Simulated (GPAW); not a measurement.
# Bi chain with one Pt atom in line: one junction, four ways to compute it

The conductance of a Bi chain with one Pt atom in line at zero bias, for electrons of each energy, on one geometry (GPAW), by PBE and DZP basis; PBE and SZP basis; PBE and SZ basis; LDA and DZP basis. SZ, SZP and DZP are atomic-orbital bases of growing size. The atoms stand where they were built, without relaxation. Spin–orbit coupling is left out, which changes the bands of Bi strongly. Both spins are treated alike.

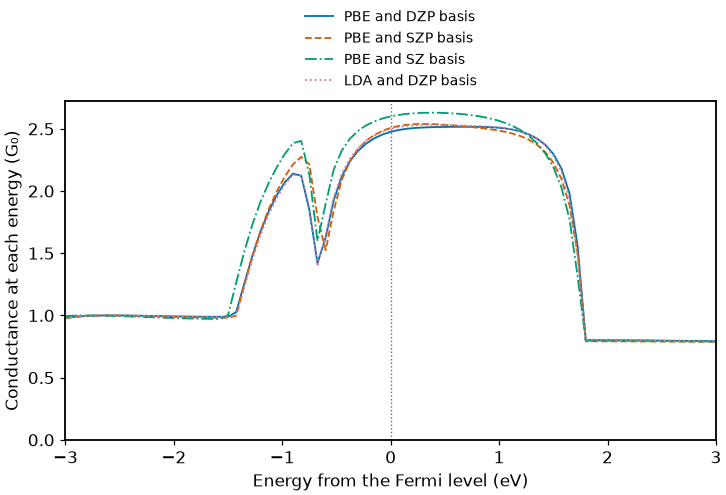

| run | conductance at the Fermi level (G₀ = 2e²/h) |
| --- | --- |
| PBE and DZP basis | 2.48 |
| PBE and SZP basis | 2.51 |
| PBE and SZ basis | 2.60 |
| LDA and DZP basis | 2.50 |

At the Fermi level the conductances lie within 6 % of each other. The largest difference from the first one anywhere in the window is 0.37 G₀. Peaks and dips narrower than the step between energies can be missed or misdrawn.

Wall times in the study that this comes from, which may hold more runs than are used here (GPAW, transmission, Bi8Pt, 9 atoms, k-mesh 1×1×3, transverse mesh 1×1), all on 1 thread of Arm Neoverse V2, shared host:

| level | basis | wall time |
| --- | --- | --- |
| PBE, LCAO | dzp | 27 s |
| PBE, LCAO | szp(dzp) | 22 s |
| PBE, LCAO | sz(dzp) | 18 s |
| LDA, LCAO | dzp | 21 s |
